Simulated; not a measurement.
# O on Co(0001): the work function

The potential energy of an electron, averaged over planes parallel to the surface, for a clean slab of Co(0001) and one with O on its upper face (PBE). Zero is each slab's Fermi level.

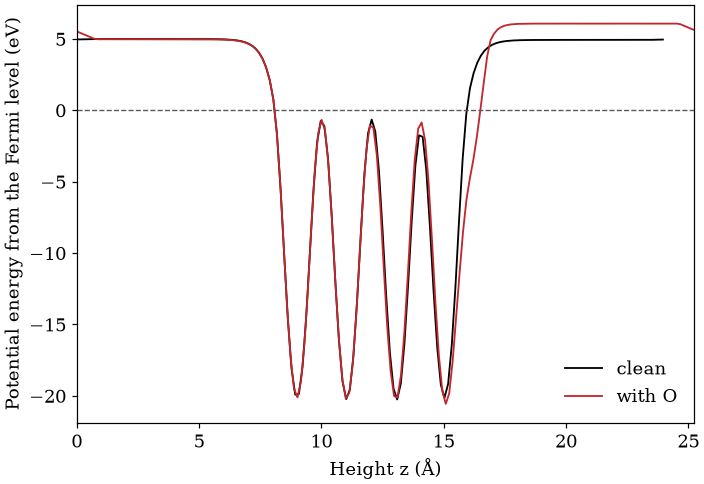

There is one O atom to 10.9 Å² of surface. O raises the work function of the covered face from 4.93 to 6.07 eV; the bare lower face of the same slab stays at 4.97 eV. A rise means that the layer carries a dipole with its negative end outwards, of 0.07 e Å for each adsorbate. The slopes at the cell's edges are the counter-step of the dipole correction.

Values given without a source come from calculations.

Wall times of the underlying runs (PBE, spin-polarised, cutoff 420 eV), all on 4 threads of Arm Neoverse N1, shared host:

| run | formula | atoms | k-mesh | wall time |
| --- | --- | --- | --- | --- |
| relaxation of atoms | Co | 4 | 12×12×1 | 61 s |
| relaxation of atoms and DOS | Co8O | 18 | 6×6×1 | 27 min |
